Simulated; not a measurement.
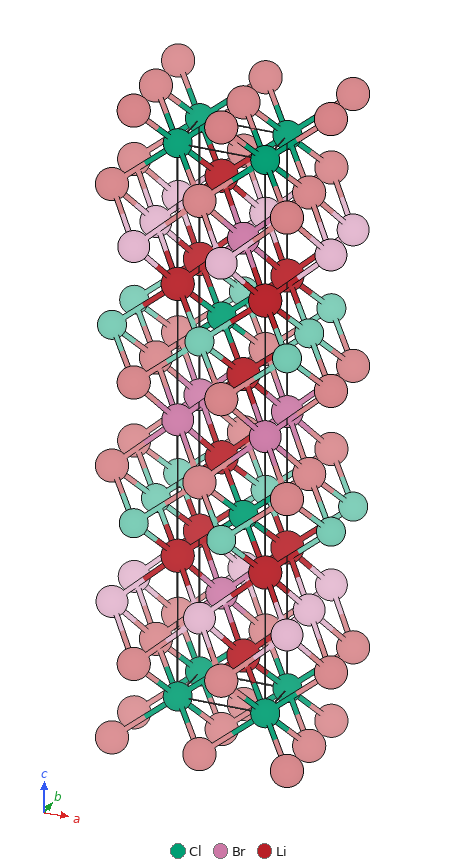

Ball-and-stick drawing of the structure, looking slightly off an axis. The wireframe shows the conventional unit cell. Atoms just outside the outline that bond to atoms inside are added, in fainter colours.

Li$_{2}$BrCl, space group R-3m (No. 166), a = 3.752 Å, b = 3.752 Å, c = 18.349 Å, α = 90.00°, β = 90.00°, γ = 120.00°. The initial geometry was a structure type filled with these elements by a generator (whether the compound takes this form wasn't checked). Earlier steps of the study may have refined or changed the cell and positions. The program was used for an electronic-structure calculation on it.

This one geometry was computed with an electronic-structure code (DFT, plane waves, PAW) at five levels of theory: HSE06, PBE with spin-orbit coupling, r2SCAN, PBE and PBE0. It was relaxed beforehand with r2SCAN.

Question: How does the band gap change with the level of theory?

Answer: PBE with spin-orbit coupling: a gap of 4.91 eV, direct; PBE: a gap of 5.08 eV, direct; r2SCAN: a gap of 5.91 eV, direct; HSE06: a gap of 6.32 eV, direct; PBE0: a gap of 7.01 eV, direct.

Question: Collect the results in a table.

Answer:
| level | cutoff (eV) | k-mesh of the run's cell | gap (eV) | pressure (GPa) |
| --- | --- | --- | --- | --- |
| HSE06 | 420 | 6×6×6 | 6.32 | 0.0 |
| PBE with spin-orbit coupling | 420 | 8×8×8 | 4.91 | 0.6 |
| r2SCAN | 500 | 8×8×8 | 5.91 | 0.0 |
| PBE | 420 | 8×8×8 | 5.08 | 0.6 |
| PBE0 | 420 | 6×6×6 | 7.01 | -0.1 |

Gaps are taken on the k-mesh, the band path or extra points of each run.

Run times: 5 timed runs behind this (inputs of 4 atoms) needed 11 s to 12 min of wall time each (median 33 s), on 2 threads (processor not recorded). Among them: PBE band structure, 11 s; r2SCAN single point, 18 s; PBE0 single point, 7.4 min; HSE06 single point, 12 min. The times give a sense of scale, and aren't a controlled comparison. The program was a development build.
